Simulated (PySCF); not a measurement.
# H4LaN2 (La(NH2)2+): the cost of one run

The runs use PySCF 2.14.0; PBE0, La lcecp-1-SVP with ECP46, N def2-SVP, H def2-SVP; scalar-relativistic core potentials, no spin–orbit coupling.

1 further run of the same task is left out (for a known fault of the program).

## Step 1: The starting structure

7 atoms, charge 1, spin multiplicity 1.

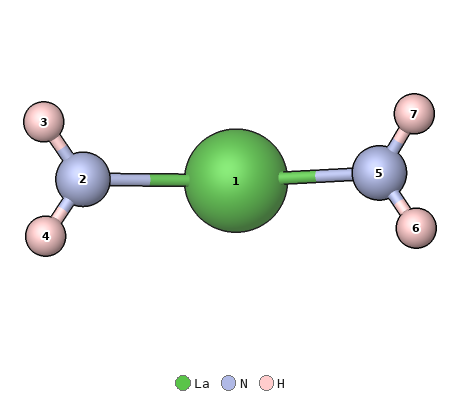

Start geometry, drawn with lanthanum green, nitrogen light blue, hydrogen pink; atoms are numbered from 1 in the order of the file.

As a file:

```
atom     x (Å)     y (Å)    z (Å)
 La1   0.00000   0.00000  0.00000
  N2   2.15230   0.00000  0.96320
  H3   2.69080  -0.83000  1.20420
  H4   2.69080   0.83000  1.20420
  N5  -2.15230   0.00000  0.96320
  H6  -2.69080   0.83000  1.20420
  H7  -2.69080  -0.83000  1.20420
```

Formal oxidation states: La +3. The 4f shell is empty and lies in the core potential.

## Step 2: SCF at the start, singlet

run.py (the lines that set the calculation)

```python
mol = gto.M(atom='''
La     0.00000     0.00000     0.00000
N      2.15230     0.00000     0.96320
H      2.69080    -0.83000     1.20420
H      2.69080     0.83000     1.20420
N     -2.15230     0.00000     0.96320
H     -2.69080     0.83000     1.20420
H     -2.69080    -0.83000     1.20420''',
    basis={'La': 'lcecp-1-SVP', 'N': 'def2-SVP', 'H': 'def2-SVP'},
    ecp={'La': 'lcecp-1-SVP'},
    charge=1, spin=0)
mf = dft.RKS(mol, xc='PBE0')
mf.grids.atom_grid = (50, 194)  # f atoms: unpruned, at least (60, 302)
mf = mf.density_fit()  # fitting sets: La AutoAux, N def2-universal-JKFIT, H def2-universal-JKFIT
mf.conv_tol = 1e-08; mf.max_cycle = 55
mf.kernel(dm0)  # dm0: free metal ions and neutral atoms
```

Command:

```
OMP_NUM_THREADS=2 python run.py
```

What time and memory should one allow on 2 threads of Arm Neoverse N1, shared host?

About 3.5 s, with a peak of 0.48 GiB.
